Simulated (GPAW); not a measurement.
# Mn pairs in GaAs: coupling against concentration with U = 4 eV on Mn d

A nearest pair of Mn atoms sits in cells of GaAs of growing size. How does dilution change its coupling?

Main program and level: GPAW 26.7.0; PBE with U = 4 eV on Mn d; plane waves with GPAW's PAW setups, scalar-relativistic.

## Step 1: The starting structure

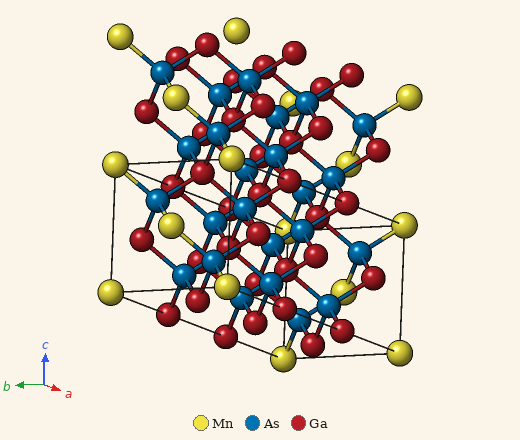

The starting structure, seen from a free direction (manganese yellow, arsenic blue, gallium red). 1×1×2 cells are drawn. Bonds to atoms that aren't drawn are left out. Some periodic images of atoms are drawn too.

This is the first member shown.

## Step 2: The first member

This run shows input and output; the others differ as the table says.

File order1.py:

```python
import json
import numpy as np
from ase import Atoms
from ase.parallel import paropen, parprint
from gpaw import GPAW

atoms = Atoms(['Mn', 'As', 'Mn', 'As', 'Ga', 'As', 'Ga', 'As', 'Ga', 'As', 'Ga', 'As', 'Ga', 'As', 'Ga', 'As', 'Ga', 'As', 'Ga', 'As', 'Ga', 'As', 'Ga', 'As'],
    cell=[[16.959, 0.0, 0.0],
         [0.0, 5.653, 0.0],
         [0.0, 0.0, 5.653]],
    scaled_positions=[[0.0, 0.0, 0.0],
         [0.083333, 0.25, 0.25],
         [0.0, 0.5, 0.5],
         [0.083333, 0.75, 0.75],
         [0.166667, 0.0, 0.5],
         [0.25, 0.25, 0.75],
         [0.166667, 0.5, 0.0],
         [0.25, 0.75, 0.25],
         [0.333333, 0.0, 0.0],
         [0.416667, 0.25, 0.25],
         [0.333333, 0.5, 0.5],
         [0.416667, 0.75, 0.75],
         [0.5, 0.0, 0.5],
         [0.583333, 0.25, 0.75],
         [0.5, 0.5, 0.0],
         [0.583333, 0.75, 0.25],
         [0.666667, 0.0, 0.0],
         [0.75, 0.25, 0.25],
         [0.666667, 0.5, 0.5],
         [0.75, 0.75, 0.75],
         [0.833333, 0.0, 0.5],
         [0.916667, 0.25, 0.75],
         [0.833333, 0.5, 0.0],
         [0.916667, 0.75, 0.25]],
    pbc=True,
    magmoms=[4.5, 0.0, 4.5, 0.0, 0.0, 0.0, 0.0, 0.0, 0.0, 0.0, 0.0, 0.0, 0.0, 0.0, 0.0, 0.0, 0.0, 0.0, 0.0, 0.0, 0.0, 0.0, 0.0, 0.0])
atoms.calc = GPAW(mode={'name': 'pw', 'ecut': 450},
    xc='PBE',
    kpts={'size': (2, 5, 5), 'gamma': True},
    occupations={'name': 'fermi-dirac', 'width': 0.05},
    convergence={'density': 1e-05, 'energy': 1e-05},
    maxiter=200,
    mixer={'name': 'pulay', 'beta': 0.05, 'nmaxold': 6, 'weight': 50},
    setups={'Mn': ':d,4.0'},
    symmetry={'tolerance': 1e-4},
    txt='order1.txt')
e = atoms.get_potential_energy(force_consistent=True)
res = {'free_energy': e, 'energy_sigma0': atoms.get_potential_energy(), 'fermi_energy': atoms.calc.get_fermi_level()}
res['moments'] = atoms.get_magnetic_moments().tolist()
res['total'] = atoms.get_magnetic_moment()
parprint('site moments (muB):', np.round(res['moments'], 3))
parprint(f"total moment: {res['total']:.3f} muB")
parprint(f'free energy: {e:.6f} eV')
atoms.calc.write('order1.gpw')
with paropen('results.json', 'w') as f:
    json.dump(res, f)
```

Started as:

```sh
$ OMP_NUM_THREADS=1 mpirun -n 4 gpaw python order1.py > order1.log
```

Numbers of over 12 decimals in the logs are rounded to 6 here.

The log of the run:

```text
site moments (muB): [ 4.20e+00 -1.32e-01  4.20e+00 -1.32e-01  1.80e-02 -1.80e-02  1.80e-02
 -1.80e-02 -0.00e+00 -9.00e-03 -0.00e+00 -9.00e-03 -2.00e-03 -9.00e-03
 -2.00e-03 -9.00e-03 -0.00e+00 -1.80e-02 -0.00e+00 -1.80e-02  1.80e-02
 -1.32e-01  1.80e-02 -1.32e-01]
total moment: 8.046 muB
free energy: -107.519409 eV

--- order1.txt ---
Input parameters:
  mode=PW(ecut=450),
  convergence={'density': 1e-05, 'energy': 1e-05},
  kpts=MonkhorstPack(size=(2, 5, 5), gamma=True),
  maxiter=200,
  mixer=Pulay(name='pulay', nmaxold=6, beta=0.05, weight=50, sigma=0.015, g_ss=None),
  occupations=Occupations(name='fermi-dirac', width=0.05),
  setups={'Mn': ':d,4.0'},
  symmetry=Symmetry(tolerance=0.0001),
  xc=XC(name='PBE')

Diagonalizing LCAO Hamiltonian
Converting LCAO to pw mode
    .-----------------------------------------.
   /|                                         |
  / |  As            As            As         |
 *  |                                         |
 |  |       As            As            As    |
 |Mn|           Ga             Ga             |
 |  |   Ga    As      Ga    As      Ga    As  |
 |  .-----------------------------------------.
 | / As            As            As          /
 |/       Ga           Ga            Ga     /
 Mn------------Ga------------Ga------------*

Atoms  # Å, Bohr magnetons
|    | symbol |         x |        y |        z |    initial magnetic moments |
|----|--------|-----------|----------|----------|-----------------------------|
|  0 |     Mn |  0.000000 | 0.000000 | 0.000000 | ( 0.0000,  0.0000,  4.5000) |
[...]
Zero:              0.374064
  External:          0.000000
  Xc:             -148.081472
  Entropy:          -0.023274
  Spinorbit:         0.000000
  ----------------------------
  Free energy:    -107.519409
  Extrapolated:   -107.507772

dipole moment: (-75.565699, -84.774108, -84.774108)  # |e|*Ang

Total magnetic moment: (0.000000, 0.000000, 8.046100)

Local magnetic moments
|        x |        y |         z |
|----------|----------|-----------|
| 0.000000 | 0.000000 |  4.199822 |  # Mn   0
| 0.000000 | 0.000000 | -0.131851 |  # As   1
| 0.000000 | 0.000000 |  4.199822 |  # Mn   2
| 0.000000 | 0.000000 | -0.131851 |  # As   3
| 0.000000 | 0.000000 |  0.018470 |  # Ga   4
[...]
| 0.000000 | 0.000000 |  0.018470 |  # Ga  20
| 0.000000 | 0.000000 | -0.131851 |  # As  21
| 0.000000 | 0.000000 |  0.018470 |  # Ga  22
| 0.000000 | 0.000000 | -0.131851 |  # As  23

Fermi level: 4.689
Eigenvalues  # (at kpt = [0.000, 0.000, 0.000])
| band index |      eig [eV] | occ [0-1] |      eig [eV] | occ [0-1] |
|------------|---------------|-----------|---------------|-----------|
|          0 |       -76.576 |     1.000 |       -71.884 |     1.000 |
|        ... |               |           |               |           |
|         52 |         2.776 |     1.000 |         4.111 |     1.000 |
|         53 |         2.780 |     1.000 |         4.497 |     0.979 |
|         54 |         2.780 |     1.000 |         4.625 |     0.780 |
|         55 |         2.853 |     1.000 |         4.625 |     0.780 |
[...]
|         64 |         5.727 |     0.000 |         6.969 |     0.000 |
|         65 |         5.727 |     0.000 |         7.223 |     0.000 |
|         66 |         5.834 |     0.000 |         7.223 |     0.000 |
|        ... |               |           |               |           |
|         81 |         8.329 |     0.000 |         8.743 |     0.000 |

No gap
No difference between direct/indirect transitions


[key lines of the parts left out:]
Converged in 32 steps
```

Run time: 6 min. Hardware: 4 MPI ranks of Arm Neoverse V1, shared host; peak memory 1.9 GiB; 24 min of CPU time.

After 32 cycles the largest moment stands at 4.20 μB.

## Step 3: The series

The mesh follows the cell. Each member is run with parallel and with opposed moments. For E = −J e1·e2 with unit vectors, counted once a pair, J = (E_opposed − E_parallel) / 2n, n being the images of the partner at that distance, since the cell repeats. Farther images are folded into J, and in so small a cell they can weigh as much as the nearest, so J is an effective number of this cell and no pair coupling.

```tsv
share of the sites	atoms, n	parallel (eV)	opposed (eV)	opposed less parallel (meV)	J (meV)	mean moment, parallel (μB)	mean moment, opposed (μB)	net moment, parallel (μB a cell)
0.167	24, 4	-107.5194	-106.9943	+525.13	+65.64	4.20	4.24	8.05
0.250	16, 4	-74.5796	-74.0685	+511.10	+63.89	4.20	4.24	8.01
0.500	8, 4	-41.6948	-41.1229	+571.92	+71.49	4.18	4.21	8.00
```

```
share of the sites 0.250: J = +511.10 / (2 × 4) = +63.89 meV
```

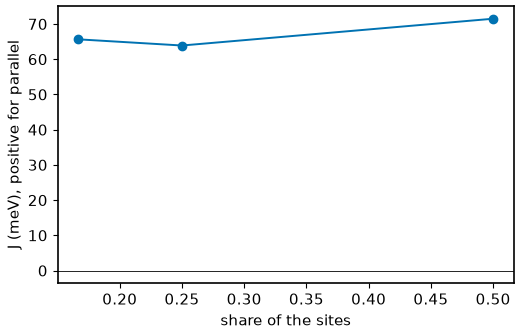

Coupling along the series.

## Step 4: What came out

| Item | Value |
| --- | --- |
| strongest coupling | +71.49 meV at share of the sites 0.500 |
| parallel lower at | 0.167, 0.250, 0.500 |
| opposed lower at | no member |

**Reading.** Parallel moments are lower wherever the coupling is resolved; it is strongest at share of the sites 0.500, +71.49 meV, and stands at +71.49 meV for the last member. Differences under about 1 meV are not resolved, and mesh and smearing were not tested in this series. The atoms were not relaxed, which can shift moments and couplings. The cells are small and neutral, with no compensating defects, so carriers and concentrations exceed those of most samples. Trends hold for the rows shown; the series may have further members. Spin–orbit coupling is left out.

[Logs and program files are shortened in this print: banners, set-up blocks, solver, clock and traceback lines can be left out without a mark of their own.]

[Logs are printed without paths, hosts, clocks, repeated set-up lines and the standing remarks that a program may print on its own settings, such as how far it seeks lower states.]

[Hosts, paths, dates, database ids (printed as entryN), source tags and the programs' standing remarks are cut or masked in the printed files.]

[Where a cell is said to come from a database of computed structures, the database is the Materials Project.]
